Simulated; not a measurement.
**Monolayer Nb2CCl2 (M2XT2-fcc type, a generated structure): relaxation and tunnelling images**

Aim: relax monolayer Nb2CCl2 (M2XT2-fcc type, a generated structure), then simulate its STM images at several biases.

Method: DFT PBE+D3(BJ), scalar-relativistic, plane waves, PAW.

## Step 1: Starting point

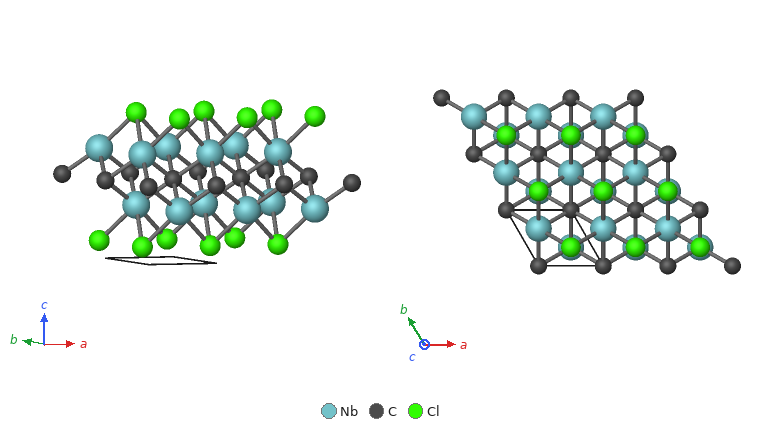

Start, viewed from the side (left, normal up) and from above (right); niobium teal, carbon dark grey, chlorine green; 3×3 surface cells (two deep in side views), with atoms on the cell's edges repeated; the outline under the slab is one cell, and the vacuum is left out.

Coordinates:

```xyz
5
Lattice="3.1751 0.0000 0.0000 -1.5876 2.7497 0.0000 0.0000 0.0000 24.0445" Properties=species:S:1:pos:R:3 pbc="T T T"
Nb    0.0000    1.8332   13.3026
Nb    1.5876    0.9166   10.7419
C     0.0000    0.0000   12.0223
Cl    1.5876    0.9166   15.0445
Cl    0.0000    1.8332    9.0000
```

Free-standing sheet.

## Step 2: Relaxing the sheet and its cell in the plane

input.yaml reads:

```yaml
crystal:
  lattice:
    - [3.17512, 0.0, 0.0]
    - [-1.58756, 2.74973458, 0.0]
    - [0.0, 0.0, 24.0445381792]
  atoms:
    - { symbol: Nb, position: [0.33333333, 0.66666667, 0.55324808] }
    - { symbol: Nb, position: [0.66666667, 0.33333333, 0.44675192] }
    - { symbol: C, position: [0.0, 0.0, 0.5] }
    - { symbol: Cl, position: [0.66666667, 0.33333333, 0.62569462] }
    - { symbol: Cl, position: [0.33333333, 0.66666667, 0.37430538] }
basis:
  ecutwfc: 420.0
  fft_grid_basis: typed
kpoints:
  mp_grid: { grid: [12, 12, 1] }
hamiltonian:
  xc: pbe
  dispersion: d3bj
  pseudopotentials: { kind: paw }
scf:
  occupations: { method: gaussian, width: 0.05 }
output:
  forces: true
  eigenvalues: true
  stress: true
efield:
  axis: 3
  dipole_correction: true
  ramp_width: 0.04
relax:
  adjacent_minimum: "off"
  f_tol: 0.02
  max_steps: 60
  cell: { fix: [c, alpha, beta], stress_tol: 0.05 }
```

Launch:

```bash
dft run input.yaml --threads 1 --pin off --max-ram 2211MiB --backend cpu --events-out ev --progress --plain --runs-dir out
```

What it wrote:

```text
Warning: RAYON_NUM_THREADS=1 ignored (pool sized by the plan → 1); use --threads N
Engine: dft, aarch64-unknown-linux-gnu
Pseudopotentials: kind: paw
Pseudopotential: Nb, paw, valence charge 13, recommended cutoff 420 eV (normal), Nb.paw
Pseudopotential: C, paw, valence charge 4, recommended cutoff 420 eV (normal), C.paw
Pseudopotential: Cl, paw, valence charge 7, recommended cutoff 420 eV (normal), Cl.paw
Functional definition: PBE
  parameter kappa = 0.804
  parameter beta = 0.06672455060314922
  exchange = pbe_x(kappa = kappa, mu = beta*pi^2/3)
  correlation = pbe_c(beta = beta)
Crystal: 5 atoms, lattice volume = 209.927 Å³
Basis set: ecut = 420 eV, 4089 PW (Γ), exchange–correlation on 48×48×324 points (8 copies of the dense FFT grid, shifted against one another)
Bands: 27, of which v1, the nominal top of the filled ones, is band 22 counted from 1 (21 counted from 0)
Symmetry: 6 space group operations
k-points: 19 of 144 (time reversal used)
Non-local potential: Nb, projectors of the file, l = 0: 3, l = 1: 2, l = 2: 2, l = 3: 1
Non-local potential: C, projectors of the file, l = 0: 2, l = 1: 2, l = 2: 1
Non-local potential: Cl, projectors of the file, l = 0: 2, l = 1: 2, l = 2: 2
PAW form: soft (Blöchl's): semilocal exchange-correlation on the pseudo side does not see the compensation charge
PAW one-centre angular grid: Nb, 590 points (default); XC on 64 Gauss nodes
PAW one-centre angular grid: C, 110 points (default); XC on 64 Gauss nodes
PAW one-centre angular grid: Cl, 110 points (default); XC on 64 Gauss nodes
Initial density: superposition of atomic densities (neutral atoms: chi_scale 0, normalization atom), corrected by the library's trained network
Initial wavefunctions: pseudopotential atomic-orbital guess
Functional: x = pbe(κ = 0.804, μ = 0.2195149727645171), c = pbe(β = 0.06672455060314922)
SCF iter   1: F=—  HF=-11520.471589 eV  |F-HF|=—  |Δ(HF+E_count)|=         —  Δρ=5.20e-3  dr2=4.33e-1  ethr=1.77e-3  p=0.000 e·Å  D=2.04e-13 V/Å  ΔV_dip=-0.00 eV  dr2_dipole=1.19e-6  V_vac-E_F(+/−)=4.69/4.69 eV  ⟨swp⟩=8.7  Hψ=2859  notcnv=0
efield: sawtooth ramp at fractional position 0.9800 (placed from the atoms, in the widest stretch of the axis that holds none; the zero of the levels goes with the place), width 0.0400; the density the first Hamiltonian is built on has a dipole p = 0.000 e·Å; the dipole correction subtracts the counter field D = 2.04e-13 V/Å, which shifts the + side's vacuum level by -0.00 eV against the − side's; the planar-averaged density in the ramp window peaks in size at 8.2e-6 e/Å³
preconditioner: auto → LDOS  [metal: Δε(μ)=0.027 eV  Ē_g=8.459 eV  σ=0.050 eV  W_gap=0.30  n_scr=16 (ndim 8)  ℏωp=13.6 eV  f_vac=0.614  D(μ)=5.26/eV (n_scr^D=16)  β→1.0]
SCF iter   2: F=—  HF=-11520.420243 eV  |F-HF|=—  |Δ(HF+E_count)|=   5.13e-2  Δρ=2.73e-3  dr2=5.13e-2  ethr=9.83e-4  p=-0.000 e·Å  D=-4.42e-5 V/Å  ΔV_dip=0.00 eV  dr2_dipole=6.80e-7  V_vac-E_F(+/−)=3.81/3.80 eV  ⟨swp⟩=2.2  Hψ=825  notcnv=0  defer=9
SCF iter   3: F=—  HF=-11520.413315 eV  |F-HF|=—  |Δ(HF+E_count)|=   6.93e-3  Δρ=1.96e-3  dr2=2.28e-2  ethr=1.17e-4  p=-0.000 e·Å  D=-1.44e-5 V/Å  ΔV_dip=0.00 eV  dr2_dipole=2.11e-8  V_vac-E_F(+/−)=3.74/3.74 eV  ⟨swp⟩=2.0  Hψ=856  notcnv=0  defer=9
SCF iter   4: F=—  HF=-11520.409671 eV  |F-HF|=—  |Δ(HF+E_count)|=   3.64e-3  Δρ=5.28e-4  dr2=9.34e-4  ethr=5.17e-5  p=-0.000 e·Å  D=-4.15e-6 V/Å  ΔV_dip=0.00 eV  dr2_dipole=3.63e-10  V_vac-E_F(+/−)=3.59/3.59 eV  ⟨swp⟩=2.0  Hψ=716  notcnv=0  defer=9
SCF iter   5: F=—  HF=-11520.409548 eV  |F-HF|=—  |Δ(HF+E_count)|=   1.23e-4  Δρ=1.88e-4  dr2=1.10e-4  ethr=2.12e-6  p=-0.000 e·Å  D=-9.87e-7 V/Å  ΔV_dip=0.00 eV  dr2_dipole=2.58e-11  V_vac-E_F(+/−)=3.61/3.61 eV  ⟨swp⟩=3.1  Hψ=1003  notcnv=0  defer=9
SCF iter   6: F=—  HF=-11520.409557 eV  |F-HF|=—  |Δ(HF+E_count)|=   8.54e-6  Δρ=5.39e-5  dr2=5.05e-6  ethr=2.51e-7  p=-0.000 e·Å  D=-4.92e-7 V/Å  ΔV_dip=0.00 eV  dr2_dipole=1.30e-10  V_vac-E_F(+/−)=3.61/3.61 eV  ⟨swp⟩=2.0  Hψ=766  notcnv=0  defer=9
SCF iter   7: F=—  HF=-11520.409567 eV  |F-HF|=—  |Δ(HF+E_count)|=   1.00e-5  Δρ=1.31e-5  dr2=3.68e-7  ethr=1.15e-8  p=-0.000 e·Å  D=-1.35e-7 V/Å  ΔV_dip=0.00 eV  dr2_dipole=3.92e-11  V_vac-E_F(+/−)=3.61/3.61 eV  ⟨swp⟩=2.6  Hψ=1010  notcnv=0  defer=9
iter 8 did not close the SCF: its close was put off until two iterations running show no level that it waits for move by more than its bar (scf_convergence_deferred on its scf_iter line)
SCF iter   8: F=-11520.409567 eV  HF=-11520.409567 eV  |F-HF|=5.40e-8  |Δ(HF+E_count)|=   3.30e-7  Δρ=3.70e-6  dr2=3.03e-8  ethr=2.27e-10  p=-0.000 e·Å  D=-7.59e-8 V/Å  ΔV_dip=0.00 eV  dr2_dipole=7.63e-12  V_vac-E_F(+/−)=3.61/3.61 eV  ⟨swp⟩=10.0  Hψ=2659  notcnv=0
iter 9 did not close the SCF: its close was put off until two iterations running show no level that it waits for move by more than its bar (scf_convergence_deferred on its scf_iter line)
SCF iter   9: F=-11520.409567 eV  HF=-11520.409567 eV  |F-HF|=6.66e-9  |Δ(HF+E_count)|=   6.23e-8  Δρ=9.59e-7  dr2=1.99e-9  ethr=6.90e-11  p=0.000 e·Å  D=1.25e-8 V/Å  ΔV_dip=-0.00 eV  dr2_dipole=6.94e-13  V_vac-E_F(+/−)=3.61/3.61 eV  ⟨swp⟩=2.5  Hψ=1782  notcnv=0
SCF iter  10: F=-11520.409567 eV  HF=-11520.409567 eV  |F-HF|=1.01e-9  |Δ(HF+E_count)|=   6.55e-9  Δρ=1.57e-7  dr2=5.11e-11  ethr=4.52e-12  p=-0.000 e·Å  D=-2.18e-8 V/Å  ΔV_dip=0.00 eV  dr2_dipole=8.88e-15  V_vac-E_F(+/−)=3.61/3.61 eV  ⟨swp⟩=1.2  Hψ=1469  notcnv=0
SCF 1 converged in 10 iterations: F = -11520.409567 eV  dr2 = 5.11e-11
relax step   1: F+E_penalty+E_count = -11520.40956716 eV  Δ(F+E_penalty+E_count) = +0.000e0 eV  max|allowed force component| = 3.374e0 eV/Å  Δτ_max = 0.0000 Å  P = +0.055 GPa  Ω = 209.927 Å³  fix = [c, alpha, beta]  reactions: c -2.057 GPa  (10 SCF iters, dr2 threshold 1.00e-7 eV, accepted)
[... from here on, the SCF cycles and remarks between the steps are left out ...]
relax step   2: F+E_penalty+E_count = -11521.13971286 eV  Δ(F+E_penalty+E_count) = -7.301e-1 eV  max|allowed force component| = 9.699e-1 eV/Å  Δτ_max = 0.1924 Å  P = +1.589 GPa  Ω = 215.876 Å³  energy of the carried Pulay correction = -1.025e-3 eV  fix = [c, alpha, beta]  reactions: c -0.119 GPa  (8 SCF iters, dr2 threshold 5.00e-7 eV, accepted)
relax step   3: F+E_penalty+E_count = -11521.22435483 eV  Δ(F+E_penalty+E_count) = -8.464e-2 eV  max|allowed force component| = 1.005e-1 eV/Å  Δτ_max = 0.1024 Å  P = +0.046 GPa  Ω = 227.724 Å³  energy of the carried Pulay correction = -2.983e-3 eV  fix = [c, alpha, beta]  reactions: c +0.466 GPa  (6 SCF iters, dr2 threshold 5.00e-7 eV, accepted)
relax step   4: F+E_penalty+E_count = -11521.22999567 eV  Δ(F+E_penalty+E_count) = -5.641e-3 eV  max|allowed force component| = 1.312e-1 eV/Å  Δτ_max = 0.0323 Å  P = -0.134 GPa  Ω = 225.574 Å³  energy of the carried Pulay correction = -2.636e-3 eV  fix = [c, alpha, beta]  reactions: c -0.154 GPa  (6 SCF iters, dr2 threshold 5.00e-7 eV, accepted)
relax step   5: F+E_penalty+E_count = -11521.23050123 eV  Δ(F+E_penalty+E_count) = -5.056e-4 eV  max|allowed force component| = 3.916e-2 eV/Å  Δτ_max = 0.0045 Å  P = +0.010 GPa  Ω = 225.377 Å³  energy of the carried Pulay correction = -2.604e-3 eV  fix = [c, alpha, beta]  reactions: c +0.020 GPa  (4 SCF iters, dr2 threshold 5.00e-7 eV, accepted)
relax step   6: F+E_penalty+E_count = -11521.23055885 eV  Δ(F+E_penalty+E_count) = -5.762e-5 eV  max|allowed force component| = 4.956e-3 eV/Å  Δτ_max = 0.0015 Å  P = -0.006 GPa  Ω = 225.278 Å³  energy of the carried Pulay correction = -2.588e-3 eV  fix = [c, alpha, beta]  reactions: c -0.026 GPa  (4 SCF iters, dr2 threshold 9.59e-8 eV, accepted)
relax step   7: F+E_penalty+E_count = -11521.23433164 eV  Δ(F+E_penalty+E_count) = -3.773e-3 eV  max|allowed force component| = 5.695e-3 eV/Å  Δτ_max = 0.0000 Å  P = +0.013 GPa  Ω = 225.278 Å³  fix = [c, alpha, beta]  reactions: c -0.017 GPa  stress off target by 2.81e-2 GPa on what of the cell is left free  SCF on the basis re-selected at this cell (its energy is not comparable with the rows above)  (6 SCF iters)
basis re-selected at this cell: Δ(F+E_penalty+E_count) = -3.773e-3 eV, ΔP = +0.019 GPa vs the last step (what re-selecting the basis moved, of the pressure what is left beyond the Pulay correction that the steps carried, after the strain that the cell walked since its last selection, with what the two solves' SCF thresholds leave and, on support functions, any second-order correction that the steps lacked; it is no measure of the basis error at this ecutwfc). This SCF's stress stands 2.81e-2 GPa from its target on what of the cell is left free (relax.cell.stress_tol is 5.00e-2 GPa) and its largest allowed force component is 5.69e-3 eV/Å (relax.f_tol is 2.00e-2 eV/Å): within both
SCF converged after 6 iterations
Free energy (F): -11521.234332 eV
Harris-Foulkes:  -11521.234332 eV  (|F-HF|=2.98e-10)
Internal energy: -11521.231944 eV  (E = F + TS)
E sigma→0 (E₀):  -11521.233138 eV
Entropy (-TS):   -0.002387 eV (-0.477 meV/atom)
Fermi energy:    2.057628 eV
Dipole field:    D = -0.000000 V/Å  (p = -0.000000 e·Å, saw-weighted, corrected)
Work function:   Φ+ = 4.0836 eV   Φ− = 4.0836 eV
Levels:          The Fermi level and band energies are counted from a zero that moves with the ramp; work functions are not
--- Per-component energies (eV) ---
  E_band       = -713.923190
  E_kinetic    = 1204.105688
  E_local      = -41770.881359  (includes V_loc(G=0)·N_el)
  E_nonlocal   = 321.862506
  E_hartree    = 20238.799254
  E_xc         = -615.696746
  E_vxc        = -732.786276  (∫ρ·V_xc dr)
  E_paw        = -7563.554035  (= ΣΔE_a)
  E_vpaw       = -213.822182  (= ΣTr[D̂ρ^β])
  E_aug_tail   = 0.000197  (compensation charges beyond the density's cutoff)
  E_efield     = 0.000000  (sawtooth field / dipole correction)
  E_vefield    = -0.000000  (∫n·V_field dr)
  E_ewald      = 16665.813524
  E_disp       = -1.680973  (pairwise vdW)
  E_smearing   = -0.002387  (= −TS)
  E_closure    = -0.000000  (closes the sum)
  Σ components = -11521.234332   (vs F -11521.234332, Δ=0.00e0)
--- Forces (eV/Å), atoms counted from 1 ---
  atom   1  Nb     0.00000000     0.00000000    -0.00569393
  atom   2  Nb     0.00000000    -0.00000000     0.00569482
  atom   3  C      0.00000000    -0.00000000    -0.00000001
  atom   4  Cl     0.00000000    -0.00000000    -0.00074872
  atom   5  Cl     0.00000000     0.00000000     0.00074800
  max |Σ_I F_I| component: 1.48e-7 eV/Å
--- Stress (GPa, compression-positive) ---
        0.028112       0.000000      -0.000000
        0.000000       0.028112       0.000000
       -0.000000       0.000000      -0.016516
  P = ⅓ Tr σ = 0.0132 GPa (0.132 kbar)
--- Band table (eV; the first three rows and the last of 19) ---
  k-point 0: bands = ["-53.9347", "-53.7828", "-30.4392", "-29.8497", "-29.8497", "-29.7100", "-29.6990", "-29.6990", "-15.6380", "-15.5654", "-10.0574", "-5.5424", "-3.8254", "-3.5989", "-3.5989", "-2.5716", "-2.0016", "-2.0016", "-1.1650", "-1.1650", "0.3480", "0.3480", "1.5441", "2.9663", "2.9663", "3.4963", "3.4963"]
[... 3 lines left out ...]
--- Relaxed structure (6 steps of the walk, 6 accepted, 1 SCFs on fresh bases) ---
  F+E_penalty+E_count = -11521.23433164 eV   max|allowed force component| = 5.695e-3 eV/Å   (the final SCF, on the basis selected at the relaxed cell)
  cell:  # Å, volume = 225.2780 Å³
    - [3.2891667595383707, 3.0181414768529125e-33, 4.60348106948621e-80]
    - [-1.6445833797691853, 2.848501971043571, 2.0380134589173744e-80]
    - [3.4861226137523844e-79, 3.794816465074598e-79, 24.0445381792]
  atoms:
    - { symbol: Nb, position: [0.33333333333333326, 0.6666666666666665, 0.5451094437942886] }
    - { symbol: Nb, position: [0.6666666666666665, 0.33333333333333326, 0.45489055348117013] }
    - { symbol: C, position: [-1.8678203934554626e-25, -4.3466247728057955e-31, 0.49999999977783904] }
    - { symbol: Cl, position: [0.6666666666666665, 0.33333333333333326, 0.6199454037658563] }
    - { symbol: Cl, position: [0.33333333333333326, 0.6666666666666665, 0.38005459918084605] }
```

It took 2.4 min on 1 thread of Arm Neoverse N1, shared host; peak memory 0.44 GiB.

Step by step:

| step | energy from step 1 (eV/cell) | largest force component (eV/Å) |
| --- | --- | --- |
| 1 | 0.0000 | 3.3739 |
| 2 | -0.7301 | 0.9699 |
| 3 | -0.8148 | 0.1005 |
| 4 | -0.8204 | 0.1312 |
| 5 | -0.8209 | 0.0392 |
| 6 | -0.8210 | 0.0050 |
| 7 | -0.8248 | 0.0057 |

Step 1 is the start. Step 7 repeats the geometry before it on a plane-wave basis chosen anew for that cell, so its energy need not be comparable with the rows above.

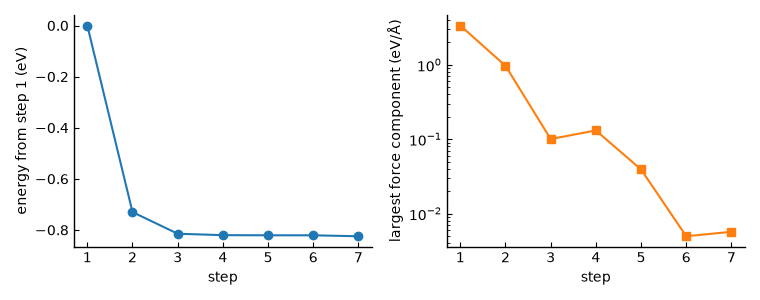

Energy and largest force along the relaxation.

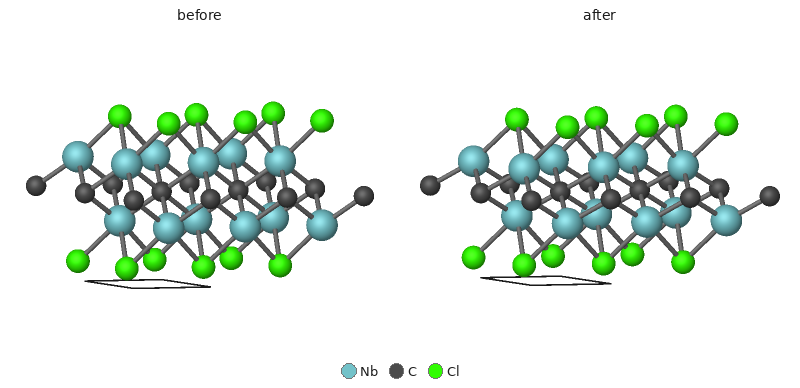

The structure before (left) and after (right) the relaxation, drawn at the same scale.

|  | before | after | change |
| --- | --- | --- | --- |
| a (Å) | 3.175 | 3.289 | +3.6 % |
| b (Å) | 3.175 | 3.289 | +3.6 % |
| γ (°) | 120.00 | 120.00 | -0.0 % |
| thickness between outer atoms (Å) | 6.045 | 5.768 | -4.6 % |

The cell repeats along c, and a dipole correction in the vacuum removes the field between the copies.

From the log: work function 4.08 eV.

## Step 3: The cell for the images

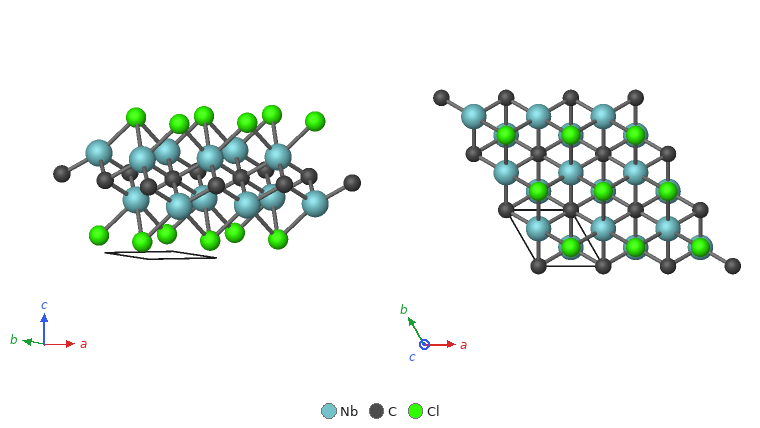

Clean surface before relaxation, seen from the side (left, normal up) and from above (right); niobium teal, carbon dark grey, chlorine green. 3×3 surface cells are drawn (two deep in side views), with atoms on the cell's edges repeated; the outline under the slab is one cell, and the vacuum is left out.

(Part 1 of 3 ends here.)
